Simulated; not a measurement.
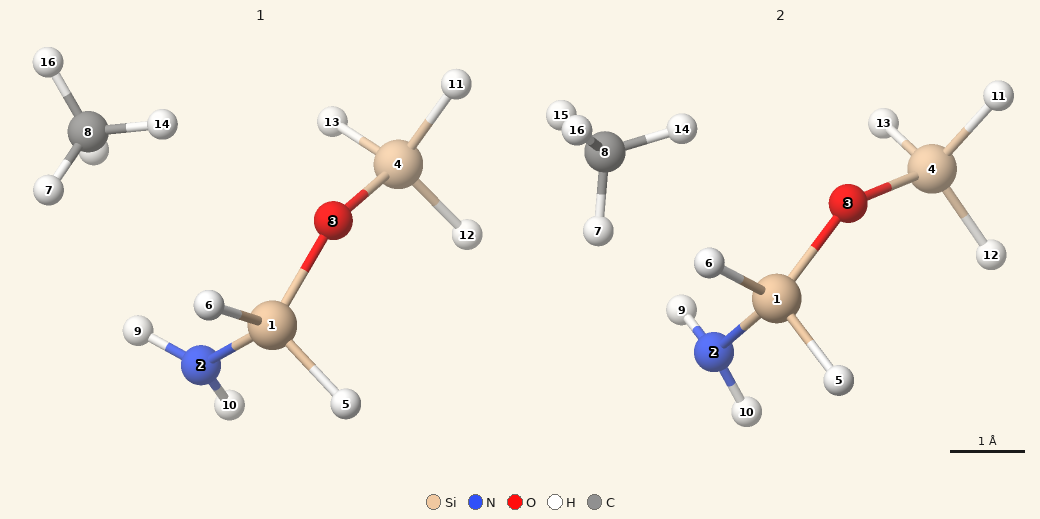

Two geometries of CH11NOSi2, drawn at one scale. One is the start of a relaxation, the other its converged end. Style: ball-and-stick. Shown at a tilt.

All numbers below come from an electronic-structure code, RKS B3LYP-D4/def2-SVP. Settings: no spin polarisation; force threshold 0.03 eV/Å; at most 50 steps.

Question: Which one is relaxed?

Answer: Structure 1 is the relaxed one. The run was meant to prepare an end point of a later path (reaction) calculation, from a guessed geometry; whether the relaxed structure still is that end point isn't judged here. The energy falls by 19.6 kJ/mol in 21 accepted moves (24 points after the start). The largest force component goes from 1.1 to 0.03 eV/Å. The line search rejected the trial steps at points 3, 19, 20 of the run, counted from 0. The forces were under the threshold at step 6 (counted from 0), but the run went on from there. H16 moves most after the best rigid fit: 1.37 Å. By element the largest moves are H 1.37 Å, Si 0.42 Å, C 0.31 Å, O 0.28 Å, N 0.22 Å. Among the contacts that change: Si1–N2 1.780 → 1.720 Å, H7–C8 1.085 → 1.100 Å, Si1–H6 1.477 → 1.483 Å, Si1–O3 1.670 → 1.674 Å. Bond angles that change, for instance: Si1–N2–H10 116.0° → 121.7°, N2–Si1–H6 112.8° → 109.4°, N2–Si1–H5 103.4° → 106.7°. Among other motions, groups turn about Si1–N2 by about 20°. Cost: 93 s on 4 threads of Arm Neoverse N1, with other jobs on the host, peak memory 0.34 GiB.
